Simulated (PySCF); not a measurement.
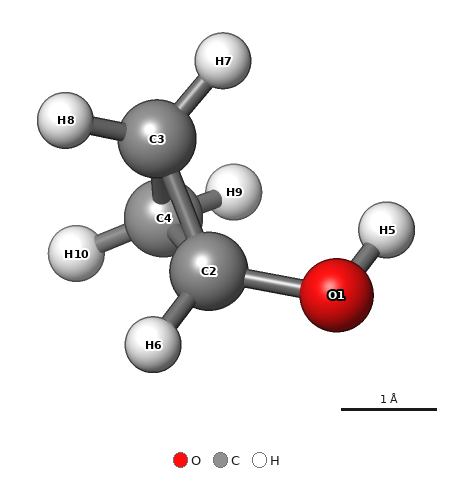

**Figure 1.** The input geometry (ball-and-stick view, seen at a tilt; atoms are numbered from 1 in the order of the input). Bond lengths as drawn: C–C 1.50 to 1.51 Å, C–H 1.08 Å, C–O 1.39 Å and H–O 0.96 Å.

# C3H6O: excited-state calculation

The run: excited-state calculation of C3H6O (cyclopropanol), SMILES OC1CC1. Method and program: TDDFT PBE0/def2-SVPD, vertical, gas phase, core orbitals frozen in the response (PySCF 2.14.0).

The geometry comes from this level: GFN2-xTB.

The program's output:
```
coarse grid: 8064 points
cycle   1  E = -192.6610421214  dE =  5.338e-01  |g| = 5.601e-01  |ddm| = 4.188e+00
cycle   2  E = -192.6084487945  dE =  5.259e-02  |g| = 7.823e-01  |ddm| = 1.357e+00
cycle   3  E = -192.7245961921  dE = -1.161e-01  |g| = 7.819e-02  |ddm| = 7.208e-01
cycle   4  E = -192.7257536479  dE = -1.157e-03  |g| = 2.845e-02  |ddm| = 1.320e-01
cycle   5  E = -192.7259482468  dE = -1.946e-04  |g| = 4.476e-03  |ddm| = 4.168e-02
cycle   6  E = -192.7259525935  dE = -4.347e-06  |g| = 9.659e-04  |ddm| = 1.029e-02
final grid: 77064 points
cycle   7  E = -192.7598393357  dE = -2.615e-05  |g| = 7.564e-03  |ddm| = 1.021e-01
cycle   8  E = -192.7598276675  dE =  1.167e-05  |g| = 1.077e-02  |ddm| = 1.931e-02
cycle   9  E = -192.7598519662  dE = -2.430e-05  |g| = 8.499e-04  |ddm| = 1.056e-02
cycle  10  E = -192.7598521174  dE = -1.512e-07  |g| = 1.549e-04  |ddm| = 1.129e-03
cycle  11  E = -192.7598521227  dE = -5.219e-09  |g| = 2.394e-05  |ddm| = 3.705e-04
cycle  12  E = -192.7598521228  dE = -1.016e-10  |g| = 1.136e-05  |ddm| = 7.874e-05
```

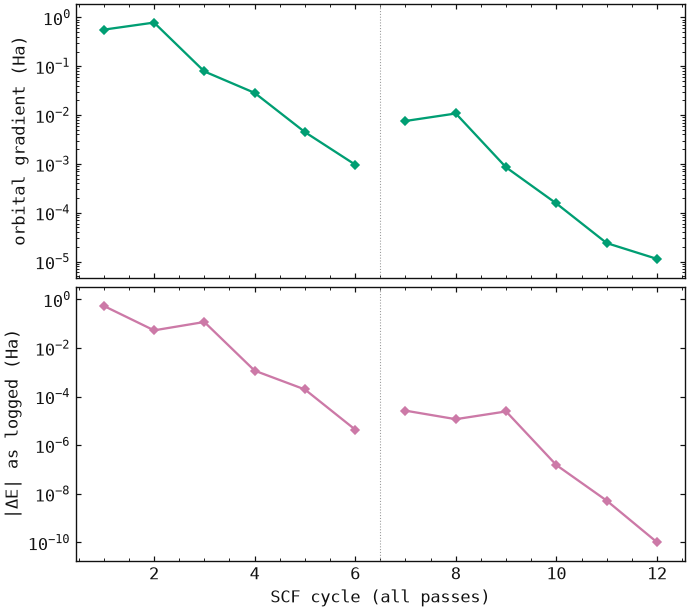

**Figure 2.** Convergence of the self-consistent field: orbital gradient and size of the energy change against the SCF cycle. The dotted line marks the change from a coarse to the final integration grid. The first 6 cycles use a coarse grid, the final grid takes over at cycle 7, and the field converges after 12 cycles in all.

```
converged SCF energy = -192.7598521228

Static polarisability (au): isotropic 39.672, principal 37.335 39.608 42.074

Singlet excitations
state   eV       nm        f      main configurations
  1   6.4182    193.2   0.01266   H->L 0.96
  2   7.1547    173.3   0.00008   H->L+1 0.97
  3   7.4954    165.4   0.00656   H->L+2 0.94
  4   7.6153    162.8   0.00679   H->L+3 0.99
  5   7.8678    157.6   0.00544   H-1->L 0.99
  6   8.4220    147.2   0.01017   H->L+4 0.96

Triplet excitations (Tamm-Dancoff, eV): 6.1958 7.0014
```

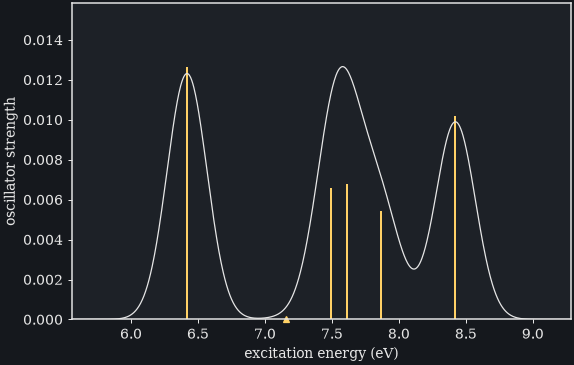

**Figure 3.** Computed excitations as sticks (degenerate states added up, dark ones marked on the axis), with a Gaussian envelope of 0.35 eV full width at half maximum, scaled to the tallest. Of the 6 states the lowest lies at 6.42 eV (f = 0.013); the strongest line is at 6.42 eV, or 193 nm (f = 0.013).

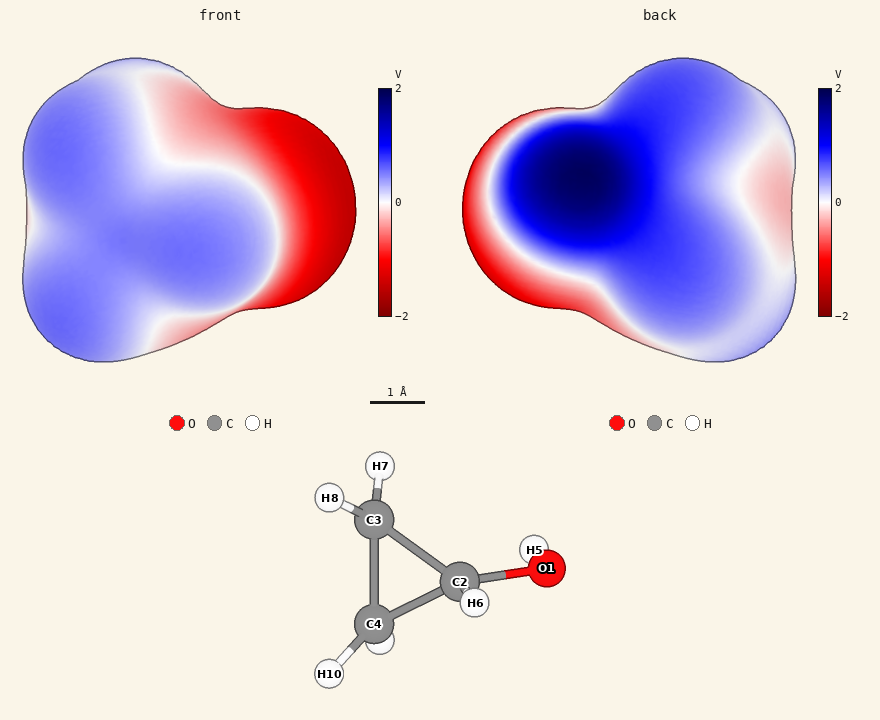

**Figure 4.** The electrostatic potential painted on the density surface at 0.001 e/bohr³, seen at a tilt and from behind; red is negative and blue positive. The bare structure is drawn below in the same view. Its dipole moment is 1.63 D.

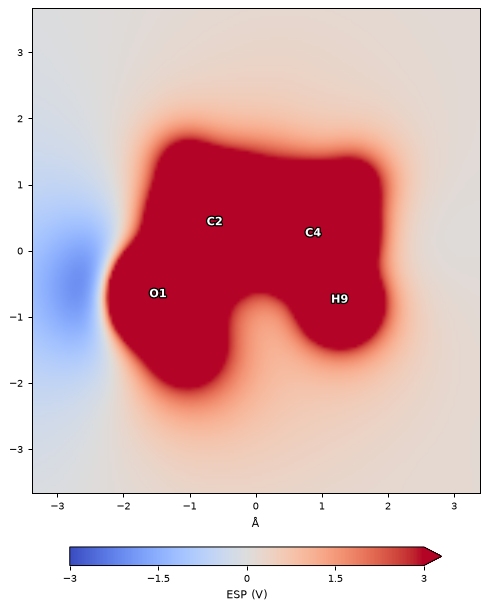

**Figure 5.** Electrostatic potential on the plane of atoms C2, C4 and H9. Atoms in the plane: O, C and H.

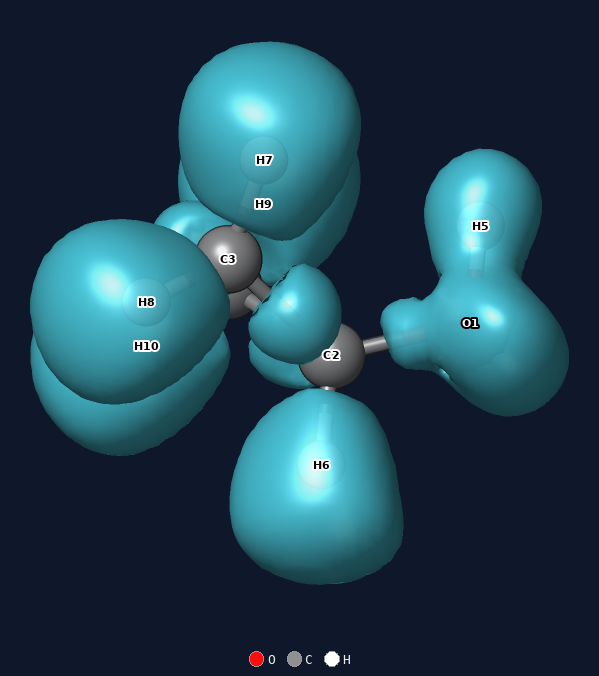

**Figure 6.** Isosurface of the electron localisation function at 0.75 (cyan), seen from the side. Core shells and regions of very low density are left out. C–C (1.50 Å): the ELF peaks at about 0.90 between the atoms (localised, shared-pair bonding).

This output came from the following input.

The input:
```
{"job": {"kind": "uv", "xc": "PBE0", "basis": "def2-SVPD", "nstates": 6, "ntriplets": 2}, "charge": 0, "multiplicity": 1}
O      1.784471    -0.239511     0.065229
C      0.485052    -0.155231     0.549457
C     -0.498612     0.833726     0.003783
C     -0.686743    -0.641325    -0.247077
H      1.774495    -0.074248    -0.884290
H      0.500721    -0.338728     1.615588
H     -0.192702     1.449015    -0.829817
H     -1.165929     1.332863     0.688219
H     -0.507166    -1.006383    -1.248116
H     -1.484703    -1.155524     0.264497
```

The first line tells a small driver script what to run in PySCF; the rest is the geometry in Å.

Run as:
```bash
OMP_NUM_THREADS=1 python <driver script> task.json out
```

Key numbers:

```csv
quantity,value
outcome,converged
total energy,−192.759852 hartree
HOMO,−7.16 eV
LUMO,0.68 eV
dipole moment,1.63 D
mean polarisability,39.67 a.u.
lowest singlet excitation,6.42 eV
hardware,"1 CPU thread, shared host"
wall time,15 s
peak memory,0.56 GiB
```

Hardware used: one thread of Arm Neoverse N1. The machine was shared with other jobs.
